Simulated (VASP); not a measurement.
# Band edges against the vacuum: Ge(110), part 2 of 3

Aim: ionisation energy and electron affinity of Ge(110), from a slab and a bulk run lined up through core potentials.

VASP 6.6.1; r2SCAN; plane waves and PAW (Ge).

So far, gap on the k-mesh (eV): step 3 (band edges of the bulk) 0.389.

### 4. Surface relaxation

System of this step: Ge(110). The cell holds 18 atoms: 18 Ge. Its edges and angles: a = 4.014 Å, b = 5.676 Å, c = 32.055 Å, α = 90.0°, β = 90.0°, γ = 90.0°. It derives from Ge. 9 layers, cut at this functional's lattice. Vacuum lies along c.

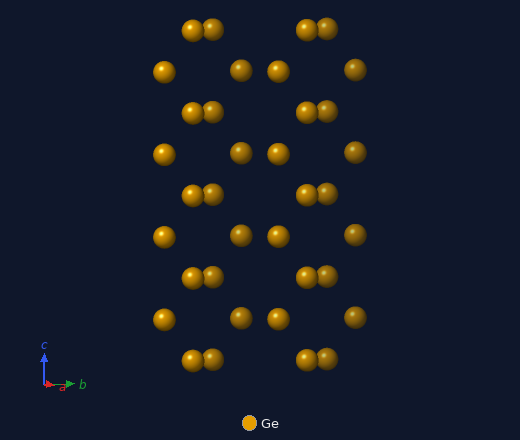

The cell of this step (germanium orange). 1×2×1 cells are drawn.

All atoms relax at the fixed cell.

INCAR reads:

```
SYSTEM = Ge
PREC = Normal
ENCUT = 320
EDIFF = 1E-05
NELM = 120
ISMEAR = 0
SIGMA = 0.03
LREAL = Auto
ALGO = Normal
METAGGA = R2SCAN
LASPH = .TRUE.
NBANDS = 54
LORBIT = 11
LWAVE = .FALSE.
LCHARG = .FALSE.
KPAR = 2
NCORE = 2
IBRION = 2
NSW = 60
ISIF = 2
EDIFFG = -0.03
POTIM = 0.4
MAXMIX = 40
IDIPOL = 3
LDIPOL = .TRUE.
DIPOL = 0.5 0.5 0.5
```

POSCAR reads:

```
Ge
1.0
    4.0138339858      0.0000000000      0.0000000000
    0.0000000000      5.6764184598      0.0000000000
    0.0000000000      0.0000000000     32.0553359431
Ge
18
Direct
    0.7500000000      0.3750000000      0.7504315700
    0.2500000000      0.6250000000      0.7504315700
    0.2500000000      0.8750000000      0.6878236700
    0.7500000000      0.1250000000      0.6878236700
    0.7500000000      0.3750000000      0.6252157800
    0.2500000000      0.6250000000      0.6252157800
    0.2500000000      0.8750000000      0.5626078900
    0.7500000000      0.1250000000      0.5626078900
    0.7500000000      0.3750000000      0.5000000000
    0.2500000000      0.6250000000      0.5000000000
    0.2500000000      0.8750000000      0.4373921100
    0.7500000000      0.1250000000      0.4373921100
    0.7500000000      0.3750000000      0.3747842200
    0.2500000000      0.6250000000      0.3747842200
    0.2500000000      0.8750000000      0.3121763300
    0.7500000000      0.1250000000      0.3121763300
    0.7500000000      0.3750000000      0.2495684300
    0.2500000000      0.6250000000      0.2495684300
```

KPOINTS reads:

```
Automatic mesh
0
Gamma
6 4 1
0 0 0
```

PAW data sets: Ge (PBE family, release 64).

Started as:

```bash
> mpirun -np 4 vasp_std
```

The log of the run:

```text
[banner, memory and clock lines left out]
running    4 mpi-ranks, on    1 nodes
 distrk:  each k-point on    2 cores,    2 groups
 distr:  one band on    2 cores,    1 groups

 POSCAR found type information on POSCAR Ge
 POSCAR found :  1 types and      18 ions
 [... a notice as in an earlier step ...]

 LDA part: xc-table for (None), standard interpolation
 POSCAR, INCAR and KPOINTS ok, starting setup
 FFT: planning ... GRIDC
 FFT: planning ... GRID_SOFT
 FFT: planning ... GRID
 WAVECAR not read
 entering main loop
       N       E                     dE             d eps       ncg     rms          rms(c)
DAV:   1     0.115688409889E+03    0.11569E+03   -0.18969E+04  1304   0.702E+02
DAV:   2    -0.221059660563E+03   -0.33675E+03   -0.32457E+03  1714   0.150E+02
DAV:   3    -0.252061573778E+03   -0.31002E+02   -0.30410E+02  1584   0.481E+01
DAV:   4    -0.252984665125E+03   -0.92309E+00   -0.91749E+00  1776   0.882E+00
DAV:   5    -0.253005973624E+03   -0.21308E-01   -0.21284E-01  1652   0.127E+00    0.886E+00
DAV:   6    -0.245003345281E+03    0.80026E+01   -0.17480E+00  1468   0.488E+00    0.591E+00
DAV:   7    -0.245193343672E+03   -0.19000E+00   -0.17040E+00  1642   0.604E+00    0.107E+00
DAV:   8    -0.245015203494E+03    0.17814E+00   -0.89923E-01  1698   0.408E+00    0.467E-01
DAV:   9    -0.245021985387E+03   -0.67819E-02   -0.10347E-01  1652   0.112E+00    0.327E-01
DAV:  10    -0.245024728221E+03   -0.27428E-02   -0.73009E-03  1546   0.276E-01    0.180E-01
DAV:  11    -0.245026382722E+03   -0.16545E-02   -0.13562E-03  1586   0.165E-01    0.856E-02
DAV:  12    -0.245028095104E+03   -0.17124E-02   -0.14302E-03  1486   0.138E-01    0.279E-02
DAV:  13    -0.245029247748E+03   -0.11526E-02   -0.49307E-04  1530   0.689E-02    0.196E-02
DAV:  14    -0.245029972317E+03   -0.72457E-03   -0.20557E-04  1546   0.397E-02    0.112E-02
DAV:  15    -0.245030362235E+03   -0.38992E-03   -0.11599E-04  1508   0.310E-02    0.973E-03
DAV:  16    -0.245030612912E+03   -0.25068E-03   -0.67343E-05  1330   0.247E-02    0.403E-03
DAV:  17    -0.245030653828E+03   -0.40916E-04   -0.46725E-06  1104   0.871E-03    0.224E-03
DAV:  18    -0.245030737349E+03   -0.83520E-04   -0.29470E-05  1168   0.126E-02    0.235E-03
DAV:  19    -0.245030789470E+03   -0.52121E-04   -0.59451E-06  1074   0.917E-03    0.132E-03
DAV:  20    -0.245030814813E+03   -0.25343E-04   -0.25874E-06   962   0.734E-03    0.545E-04
DAV:  21    -0.245030833606E+03   -0.18794E-04   -0.20224E-06  1034   0.526E-03    0.444E-04
DAV:  22    -0.245030836553E+03   -0.29461E-05   -0.39090E-07   878   0.274E-03
   1 F= -.24503084E+03 E0= -.24502776E+03  d E =-.245031E+03
 curvature:   0.00 expect dE= 0.000E+00 dE for cont linesearch  0.000E+00
 trial: gam= 0.00000 g(F)=  0.192E-01 g(S)=  0.000E+00 ort = 0.000E+00 (trialstep = 0.100E+01)
 search vector abs. value=  0.192E-01
 bond charge predicted
       N       E                     dE             d eps       ncg     rms          rms(c)
DAV:   1    -0.245044915835E+03   -0.14082E-01   -0.17904E-01  1394   0.124E+00    0.159E-01
DAV:   2    -0.245046781150E+03   -0.18653E-02   -0.13312E-02  1562   0.325E-01    0.897E-02
DAV:   3    -0.245046852995E+03   -0.71845E-04   -0.56729E-04  1560   0.797E-02    0.362E-02
DAV:   4    -0.245046959978E+03   -0.10698E-03   -0.12935E-04  1536   0.397E-02    0.128E-02
DAV:   5    -0.245046974309E+03   -0.14331E-04   -0.14739E-05  1062   0.149E-02    0.485E-03
DAV:   6    -0.245046996629E+03   -0.22320E-04   -0.69389E-06   990   0.102E-02    0.237E-03
DAV:   7    -0.245046997677E+03   -0.10483E-05   -0.12732E-06   894   0.499E-03
   2 F= -.24504700E+03 E0= -.24504418E+03  d E =-.161611E-01
[... from here on, the cycles between the ionic steps are left out ...]
   3 F= -.24505778E+03 E0= -.24505473E+03  d E =-.269431E-01
   4 F= -.24505899E+03 E0= -.24505566E+03  d E =-.281567E-01
   5 F= -.24506294E+03 E0= -.24505977E+03  d E =-.394352E-02
   6 F= -.24506394E+03 E0= -.24506087E+03  d E =-.494912E-02
   7 F= -.24506407E+03 E0= -.24506103E+03  d E =-.507699E-02
   8 F= -.24506498E+03 E0= -.24506198E+03  d E =-.913729E-03
   9 F= -.24506520E+03 E0= -.24506222E+03  d E =-.112942E-02
 curvature:  -1.73 expect dE=-0.702E-03 dE for cont linesearch -0.564E-05
 trial: gam= 0.55716 g(F)=  0.405E-03 g(S)=  0.000E+00 ort = 0.568E-04 (trialstep = 0.184E+01)
 search vector abs. value=  0.776E-03
 bond charge predicted
       N       E                     dE             d eps       ncg     rms          rms(c)
DAV:   1    -0.245065655419E+03   -0.45827E-03   -0.22669E-02  1308   0.470E-01    0.476E-02
DAV:   2    -0.245065841015E+03   -0.18560E-03   -0.16358E-03  1524   0.114E-01    0.181E-02
DAV:   3    -0.245065903079E+03   -0.62064E-04   -0.75560E-05  1396   0.314E-02    0.978E-03
DAV:   4    -0.245065904334E+03   -0.12546E-05   -0.89438E-06   978   0.138E-02
  10 F= -.24506590E+03 E0= -.24506294E+03  d E =-.704661E-03
 trial-energy change:   -0.000705  1 .order   -0.000673   -0.000804   -0.000541
 step:   5.6189(harm=  5.6189)  dis= 0.01007  next Energy=  -245.066427 (dE=-0.123E-02)
 reached required accuracy - stopping structural energy minimisation
```

It took 13 min on 4 MPI ranks of AMD EPYC 7R43, shared host; peak memory 0.89 GiB; 52 min of CPU time.

Parts of OUTCAR (step 4):

```text
  LATTYP: Found a simple orthorhombic cell.
 ALAT       =     4.0138339858
 B/A-ratio  =     1.4142135624
 C/A-ratio  =     7.9862136941

 Subroutine GETGRP returns: Found  8 space group operations
 (whereof  4 operations were pure point group operations)

The static configuration has the point symmetry C_2h.
 The point group associated with its full space group is D_2h.

 Found     12 irreducible k-points:

   k-points           NKPTS =     12   k-points in BZ     NKDIM =     12   number of bands    NBANDS=     54

   dimension x,y,z NGX =    18 NGY =   28 NGZ =  140
   dimension x,y,z NGXF=    36 NGYF=   56 NGZF=  280

   ENCUT  =  320.0 eV  23.52 Ry    4.85 a.u.   5.85  8.28 46.76*2*pi/ulx,y,z

   NELECT =      72.0000    total number of electrons

 dipolmoment           0.000000      0.000000     -0.000000 electrons x Angstroem

 E-fermi :  -0.3327

 k-point     1 :       0.0000    0.0000    0.0000
  band No.  band energies     occupation
    ...
     30      -1.2032      2.00000
     31      -1.1735      2.00000
     32      -0.7326      2.00000
     33      -0.7180      2.00000
     34      -0.4006      1.99864
     35      -0.2757      0.00722
     36      -0.1285      0.00000
     37       0.0670      0.00000
     38       0.6007      0.00000
     39       0.8502      0.00000
    ...

 k-point     2 :       0.1667    0.0000    0.0000
  band No.  band energies     occupation
    ...
     32      -1.8305      2.00000
     33      -1.4854      2.00000
     34      -1.3271      2.00000
     35      -0.4870      2.00000
     36      -0.4361      2.00000
     37       0.0898      0.00000
     38       0.6590      0.00000
     39       1.6590      0.00000
     40       1.7118      0.00000
     41       1.7793      0.00000
    ...

  Total        1.3652105     -0.5281479      1.3043182      0.0000000      0.0000000      0.0000000
  in kB        2.9948567     -1.1585959      2.8612776      0.0000000      0.0000000      0.0000000
  external PRESSURE =       1.5658462 kB  Pullay stress =       0.0000000 kB

  energy-cutoff  :      320.00
  volume of cell :      730.36
      direct lattice vectors                 reciprocal lattice vectors
     4.013833986  0.000000000  0.000000000     0.249138356  0.000000000  0.000000000
     0.000000000  5.676418460  0.000000000     0.000000000  0.176167421  0.000000000
     0.000000000  0.000000000 32.055335943     0.000000000  0.000000000  0.031196054

 POSITION                                       TOTAL-FORCE (eV/Angst)
 -----------------------------------------------------------------------------------
      3.01038      2.16951     24.05095         0.000000     -0.006066      0.017703
      1.00346      3.50690     24.05095         0.000000      0.006066      0.017703
      1.00346      4.95926     22.08196         0.000000      0.007406      0.017234
      3.01038      0.71716     22.08196        -0.000000     -0.007406      0.017234
      3.01038      2.12342     20.04895         0.000000      0.014096      0.009591
      1.00346      3.55300     20.04895         0.000000     -0.014096      0.009591
      1.00346      4.96502     18.02983         0.000000     -0.000887      0.019471
      3.01038      0.71140     18.02983         0.000000      0.000887      0.019471
      3.01038      2.13126     16.02767         0.000000     -0.002975      0.000000
      1.00346      3.54515     16.02767         0.000000      0.002975      0.000000
      1.00346      4.96502     14.02550        -0.000000     -0.000887     -0.019471
      3.01038      0.71140     14.02550        -0.000000      0.000887     -0.019471
      3.01038      2.12342     12.00639         0.000000      0.014096     -0.009591
      1.00346      3.55300     12.00639        -0.000000     -0.014096     -0.009591
      1.00346      4.95926      9.97338         0.000000      0.007406     -0.017234
      3.01038      0.71716      9.97338        -0.000000     -0.007406     -0.017234
      3.01038      2.16951      8.00439        -0.000000     -0.006066     -0.017703
      1.00346      3.50690      8.00439         0.000000      0.006066     -0.017703
 -----------------------------------------------------------------------------------
    total drift:                                0.000000      0.000000     -0.000000

  FREE ENERGIE OF THE ION-ELECTRON SYSTEM (eV)
  ---------------------------------------------------
  free  energy   TOTEN  =      -245.0659043337 eV

  energy  without entropy=     -245.0599835337  energy(sigma->0) =     -245.06294393

 vacuum level on the upper side and lower side of the slab         4.636         4.636

 total charge
# of ion       s       p       d       tot
------------------------------------------
    1        1.177   1.170   0.051   2.397
    2        1.177   1.170   0.051   2.397
    3        1.151   1.229   0.066   2.446
    4        1.151   1.229   0.066   2.446
    5        1.140   1.254   0.063   2.456
    6        1.140   1.254   0.063   2.456
    7        1.132   1.273   0.063   2.468
    8        1.132   1.273   0.063   2.468
    9        1.129   1.278   0.065   2.472
   10        1.129   1.278   0.065   2.472
   11        1.132   1.273   0.063   2.468
   12        1.132   1.273   0.063   2.468
   13        1.140   1.254   0.063   2.456
   14        1.140   1.254   0.063   2.456
   15        1.151   1.229   0.066   2.446
   16        1.151   1.229   0.066   2.446
   17        1.177   1.170   0.051   2.397
   18        1.177   1.170   0.051   2.397
--------------------------------------------------
tot         20.656  22.262   1.099  44.016

[... 1 part as in an earlier step ...]

[... 7 further parts left out ...]
```

CONTCAR:

```
Ge
   1.00000000000000
     4.0138339857999998    0.0000000000000000    0.0000000000000000
     0.0000000000000000    5.6764184597999998    0.0000000000000000
     0.0000000000000000    0.0000000000000000   32.0553359430999976
  Ge
    18
Direct
     0.7500000000000000    0.3821978201906681    0.7502946322537374
     0.2500000000000000    0.6178021798093318    0.7502946322537374
     0.2500000000000000    0.8736602195983315    0.6888698718994570
     0.7500000000000000    0.1263397804016682    0.6888698718994570
     0.7500000000000000    0.3740768837326785    0.6254481491695018
     0.2500000000000000    0.6259231162673217    0.6254481491695018
     0.2500000000000000    0.8746741493542953    0.5624596504410545
     0.7500000000000000    0.1253258506457047    0.5624596504410545
     0.7500000000000000    0.3754594207255317    0.5000000000000000
     0.2500000000000000    0.6245405792744679    0.5000000000000000
     0.2500000000000000    0.8746741493542953    0.4375403495589456
     0.7500000000000000    0.1253258506457047    0.4375403495589456
     0.7500000000000000    0.3740768837326785    0.3745518508304984
     0.2500000000000000    0.6259231162673217    0.3745518508304984
     0.2500000000000000    0.8736602195983315    0.3111301281005431
     0.7500000000000000    0.1263397804016682    0.3111301281005431
     0.7500000000000000    0.3821978201906681    0.2497053677462627
     0.2500000000000000    0.6178021798093318    0.2497053677462627
```

The run keeps the 8 symmetry operations of its start, so it cannot find a distortion of lower symmetry.

Relaxation path:

| step | energy less that of the first step (eV) | largest force (eV/Å) |
| --- | --- | --- |
| 1 | 0.0000 | 0.3126 |
| 2 | -0.0162 | 0.2086 |
| 3 | -0.0269 | 0.1254 |
| 4 | -0.0282 | 0.1388 |
| 5 | -0.0321 | 0.0686 |
| 6 | -0.0331 | 0.0577 |
| 7 | -0.0332 | 0.0644 |
| 8 | -0.0341 | 0.0315 |
| 9 | -0.0344 | 0.0312 |
| 10 | -0.0351 | 0.0195 |

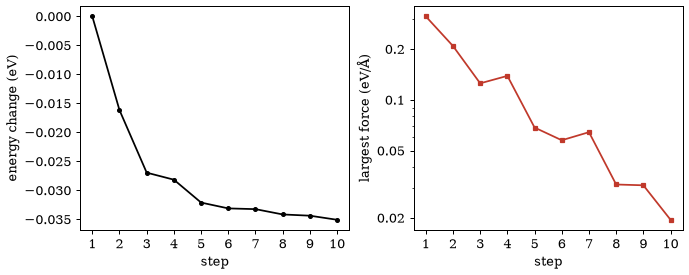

Energy and largest force along the relaxation.

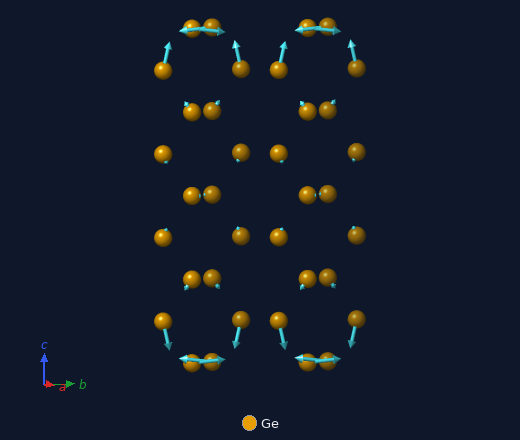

Displacements in the relaxation, exaggerated; the longest in the cell stands for 0.04 Å. 1×2×1 cells are drawn.

The atoms that moved most (Å):

| atom | dx | dy | dz | length |
| --- | --- | --- | --- | --- |
| Ge2 | 0.000 | -0.041 | -0.004 | 0.041 |
| Ge1 | 0.000 | 0.041 | -0.004 | 0.041 |
| Ge18 | 0.000 | -0.041 | 0.004 | 0.041 |
| Ge17 | 0.000 | 0.041 | 0.004 | 0.041 |
| Ge3 | 0.000 | -0.008 | 0.034 | 0.034 |
| Ge4 | 0.000 | 0.008 | 0.034 | 0.034 |
| Ge15 | 0.000 | -0.008 | -0.034 | 0.034 |
| Ge16 | 0.000 | 0.008 | -0.034 | 0.034 |

Final coordinates:

```xyz
18
Lattice="4.0138 0.0000 0.0000 0.0000 5.6764 0.0000 0.0000 0.0000 32.0553" Properties=species:S:1:pos:R:3
Ge    3.0104    2.1695   24.0509
Ge    1.0035    3.5069   24.0509
Ge    1.0035    4.9593   22.0820
Ge    3.0104    0.7172   22.0820
Ge    3.0104    2.1234   20.0490
Ge    1.0035    3.5530   20.0490
Ge    1.0035    4.9650   18.0298
Ge    3.0104    0.7114   18.0298
Ge    3.0104    2.1313   16.0277
Ge    1.0035    3.5452   16.0277
Ge    1.0035    4.9650   14.0255
Ge    3.0104    0.7114   14.0255
Ge    3.0104    2.1234   12.0064
Ge    1.0035    3.5530   12.0064
Ge    1.0035    4.9593    9.9734
Ge    3.0104    0.7172    9.9734
Ge    3.0104    2.1695    8.0044
Ge    1.0035    3.5069    8.0044
```

Numbers from this step:

- electronic cycles: 62
- electrons: 72
- free energy (TOTEN): -245.0659 eV
- energy at zero smearing: -245.0629 eV
- Fermi energy: -0.3327 eV
- metallic: yes
- dipole moment: 0, 0, 0 e·Å

The run ended after 10 ionic steps, 0.035 eV below its first step, once the forces on the free atoms met EDIFFG = -0.03.

[end of part 2 of 3]

[Lines on the potential files, build, host, timing and source positions are cut from VASP's logs without a mark.]

[Logs are printed without paths, hosts, clocks, repeated set-up lines and the standing remarks that a program may print on its own settings, such as how far it seeks lower states.]

[Hosts, paths, dates, database ids (printed as entryN), source tags and the programs' standing remarks are cut or masked in the printed files.]

[Runs that stopped without an error message from VASP are left out.]

[In band tables of VASP the shares of atoms and orbitals are scaled to a sum of 1 inside the atoms' spheres.]
